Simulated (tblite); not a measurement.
# C2H2N2O (1,3,4-oxadiazole): GFN2-xTB

Aim: the electronic atomisation energy of C2H2N2O (1,3,4-oxadiazole) at GFN2-xTB, from 5 runs. 

Program for the calculation: tblite 0.8.0.

16 further runs of the same task are left out: 16 set aside as unsound or not needed.

## Step 1: The structure to begin with

C2H2N2O has 7 atoms, charge 0, and is taken as a singlet. SMILES: `c1nnco1`. The shape is that of a GFN2-xTB optimisation.

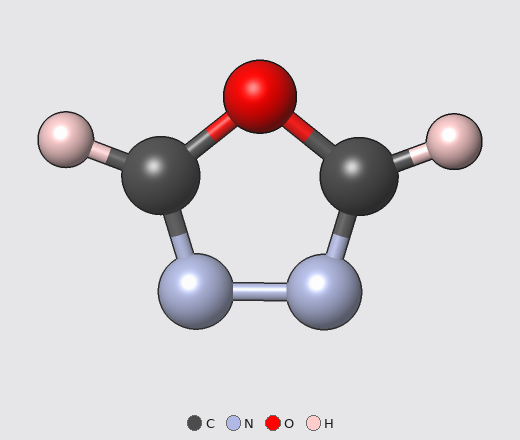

The structure, seen from a chosen angle (carbon dark grey, nitrogen light blue, oxygen red, hydrogen pink).

## Step 2: Energy and gradient at GFN2-xTB

run.py reads:

```python
import json
import numpy as np
from ase import Atoms
from tblite.ase import TBLite
from ase.units import kJ, mol as mol_
from ase.units import Debye

molecule = Atoms(
    symbols=["C", "N", "N", "C", "O", "H", "H"],
    positions=[
        [-0.209990, 0.733290, 0.723610],
        [-1.082510, 0.680900, -0.222060],
        [-0.683820, -0.293050, -1.063690],
        [0.407460, -0.776220, -0.580560],
        [0.771570, -0.169790, 0.562000],
        [-0.206580, 1.390870, 1.567290],
        [1.003880, -1.565990, -0.986590],
    ],
)
start = molecule.get_positions()

molecule.calc = TBLite(method="GFN2-xTB", charge=0, accuracy=0.1, spin_polarization=1.0)
print(f"Potential energy: {molecule.get_potential_energy() / (kJ / mol_):.6f} kJ/mol")
print(f"Dipole: {np.linalg.norm(molecule.get_dipole_moment()) / Debye:.4f} D")
print("Charges:", np.round(molecule.get_charges(), 4))
print("Forces (eV/angstrom):")
for a, F in zip(molecule, molecule.get_forces()):
    print(f"{a.symbol:<2} {F[0]:11.6f} {F[1]:11.6f} {F[2]:11.6f}")
json.dump(dict(energy=molecule.get_potential_energy(), forces=molecule.get_forces().tolist(), dipole=molecule.get_dipole_moment().tolist(), charges=molecule.get_charges().tolist(),
               symbols=molecule.get_chemical_symbols(), start=start.tolist(), final=molecule.positions.tolist()), open("results.json", "w"))
```

Started as:

```bash
python run.py
```

Output:

```text
------------------------------------------------------------
  cycle        total energy    energy error   density error
------------------------------------------------------------
      1     -15.00861453025  -1.5158991E+01   1.6654088E-01
      2     -15.14031019887  -1.3169567E-01   8.7486255E-02
      3     -15.17901870640  -3.8708508E-02   4.2577853E-02
      4     -15.18185657207  -2.8378657E-03   7.4779897E-03
      5     -15.18193992730  -8.3355232E-05   2.2647279E-03
      6     -15.18194658668  -6.6593779E-06   5.4424314E-04
      7     -15.18194652459   6.2087958E-08   2.8158666E-04
      8     -15.18194696308  -4.3848535E-07   4.7260191E-05
      9     -15.18194697274  -9.6548884E-09   2.7287510E-05
     10     -15.18194697390  -1.1611316E-09   3.5056505E-06
     11     -15.18194697397  -6.9883654E-11   1.0715218E-06
------------------------------------------------------------

 total:                                   0.004 sec
Potential energy: -39860.196296 kJ/mol
Dipole: 3.2333 D
Charges: [ 0.1788 -0.1576 -0.1575  0.1787 -0.1813  0.0695  0.0694]
Forces (eV/angstrom):
C    -0.009507   -0.004785    0.001755
N     0.007106   -0.004143   -0.007885
N    -0.007851    0.010571    0.003789
C     0.005748   -0.007006    0.009404
O     0.000686    0.005067   -0.008398
H     0.003356    0.000065    0.002083
H     0.000462    0.000231   -0.000748
```

Run time: 0.21 s. Hardware: 1 thread of Intel Xeon at 2.70GHz, shared host.

## Step 3: The C atom: a single-point energy at GFN2-xTB

job.py reads:

```python
import json
import numpy as np
from tblite.interface import Calculator
from tblite.interface import symbols_to_numbers

geometry = """
C      0.000000     0.000000     0.000000
"""
lines = [l.split() for l in geometry.strip().splitlines()]
symbols = [l[0] for l in lines]
numbers = np.array(symbols_to_numbers(symbols))
positions = np.array([l[1:4] for l in lines], float) / 0.529177210903

calc = Calculator("GFN2-xTB", numbers, positions, charge=0, uhf=2)
calc.set("verbosity", 0)
calc.set("accuracy", 0.1)
calc.add("spin-polarization", 1.0)
wfn = calc.singlepoint()

print(f"E(total): {wfn.get('energy') * 2625.4996:.8f} kJ/mol")
eps = np.atleast_2d(wfn.get("orbital-energies")) * 27.211386
occ = np.atleast_2d(wfn.get("orbital-occupations"))
filled = occ.sum(axis=0) if eps.shape[0] == 1 else occ[0]
homo = np.nonzero(filled > 0.5)[0].max()
print(f"HOMO {eps[0, homo]:.4f} eV")
if homo + 1 < eps.shape[1]:
    print(f"LUMO {eps[0, homo + 1]:.4f} eV, gap {eps[0, homo + 1] - eps[0, homo]:.4f} eV")
mu = wfn.get("dipole") * 2.541746
print(f"Dipole moment: {np.linalg.norm(mu):.4f} D, components " + " ".join(f"{c:.4f}" for c in mu))
q = wfn.get("charges")
print("Charges:", " ".join(f"{s}{i + 1}={c:+.4f}" for i, (s, c) in enumerate(zip(symbols, q))))
out = {k: np.asarray(wfn.get(k)).tolist() for k in ("energy", "gradient", "charges", "dipole", "orbital-energies", "orbital-occupations")}
out.update(symbols=symbols, positions=(positions * 0.529177210903).tolist())
json.dump(out, open("results.json", "w"))
```

Run the same way, it converges to -1.83865 Eh (log not shown).

## Step 4: The H atom: the energy at GFN2-xTB

start.xyz reads:

```xyz
1

H      0.000000     0.000000     0.000000
```

calc.py reads:

```python
"""GFN2-xTB single point with ASE"""
import json
import numpy as np
from ase.io import read
from tblite.ase import TBLite
from ase.units import kcal, mol as mol_
from ase.units import Debye

molecule = read("start.xyz")
start = molecule.get_positions()

molecule.calc = TBLite(
    method="GFN2-xTB",
    multiplicity=2,
    accuracy=0.1,
    spin_polarization=1.0,
    verbosity=0,
)
print(f"E: {molecule.get_potential_energy() / (kcal / mol_):.6f} kcal/mol")
print(f"Dipole: {np.linalg.norm(molecule.get_dipole_moment()) / Debye:.4f} D")
for a, q in zip(molecule, molecule.get_charges()):
    print(f"{a.symbol}{a.index + 1} {q:+.4f}")
json.dump(dict(energy=molecule.get_potential_energy(), forces=molecule.get_forces().tolist(), dipole=molecule.get_dipole_moment().tolist(), charges=molecule.get_charges().tolist(),
               symbols=molecule.get_chemical_symbols(), start=start.tolist(), final=molecule.positions.tolist()), open("results.json", "w"))
```

Run the same way, it converges to -0.42930 Eh (log not shown).

## Step 5: The N atom: the energy at GFN2-xTB

job.py reads:

```python
# GFN2-xTB single point with ASE
import json
import numpy as np
from ase import Atoms
from ase.units import Bohr
from tblite.ase import TBLite
from ase.units import kcal, mol as mol_
from ase.units import Debye

atoms = Atoms(["N"], positions=Bohr * np.array([
    [0.000000, 0.000000, 0.000000],
]))
start = atoms.get_positions()

atoms.calc = TBLite(
    method="GFN2-xTB",
    charge=0,
    multiplicity=4,
    accuracy=0.1,
    spin_polarization=1.0,
    verbosity=0,
)
print(f"E: {atoms.get_potential_energy() / (kcal / mol_):.6f} kcal/mol")
print(f"Dipole: {np.linalg.norm(atoms.get_dipole_moment()) / Debye:.4f} D")
for a, q in zip(atoms, atoms.get_charges()):
    print(f"{a.symbol}{a.index + 1} {q:+.4f}")
json.dump(dict(energy=atoms.get_potential_energy(), forces=atoms.get_forces().tolist(), dipole=atoms.get_dipole_moment().tolist(), charges=atoms.get_charges().tolist(),
               symbols=atoms.get_chemical_symbols(), start=start.tolist(), final=atoms.positions.tolist()), open("results.json", "w"))
```

Run the same way, it converges to -2.72035 Eh (log not shown).

## Step 6: The O atom: the energy at GFN2-xTB

start.xyz reads:

```xyz
1

O      0.000000     0.000000     0.000000
```

xtb_job.py reads:

```python
import json
import numpy as np
from ase.io import read
from tblite.ase import TBLite
from ase.units import kcal, mol as mol_
from ase.units import Debye

mol = read("start.xyz")
start = mol.get_positions()

mol.calc = TBLite(
    method="GFN2-xTB",
    charge=0,
    multiplicity=3,
    accuracy=0.1,
    spin_polarization=1.0,
    verbosity=0,
)
print(f"E: {mol.get_potential_energy() / (kcal / mol_):.6f} kcal/mol")
print(f"Dipole: {np.linalg.norm(mol.get_dipole_moment()) / Debye:.4f} D")
print("Charges:", np.round(mol.get_charges(), 4))
json.dump(dict(energy=mol.get_potential_energy(), forces=mol.get_forces().tolist(), dipole=mol.get_dipole_moment().tolist(), charges=mol.get_charges().tolist(),
               symbols=mol.get_chemical_symbols(), start=start.tolist(), final=mol.positions.tolist()), open("results.json", "w"))
```

Run the same way, it converges to -3.82331 Eh (log not shown).

## Step 7: Summary of results

At GFN2-xTB:

| quantity | value |
| --- | --- |
| molecule: total energy | -15.18195 Eh |
| molecule: dipole moment | 3.23 D |
| molecule: largest force on an atom | 0.014 eV/Å |
| C atom: total energy | -1.83865 Eh |
| C atom: dipole moment | 0.00 D |
| C atom: HOMO energy (as the program lists it) | -14.11 eV |
| C atom: largest force on an atom | 0.000 eV/Å |
| H atom: total energy | -0.42930 Eh |
| H atom: dipole moment | 0.00 D |
| H atom: largest force on an atom | 0.000 eV/Å |
| N atom: total energy | -2.72035 Eh |
| N atom: dipole moment | 0.00 D |
| N atom: largest force on an atom | 0.000 eV/Å |
| O atom: total energy | -3.82331 Eh |
| O atom: dipole moment | 0.00 D |
| O atom: largest force on an atom | 0.000 eV/Å |
| electronic atomisation energy | 37.608 eV |

In words: Taking the molecule apart into free atoms costs 37.61 eV (3629 kJ/mol), before zero-point energy and without spin-orbit coupling. Tight-binding and semi-empirical models aren't fitted to free atoms, so this value can be far from the true one. Mulliken charges (molecule) run from -0.18 on O5 to +0.18 on C1.
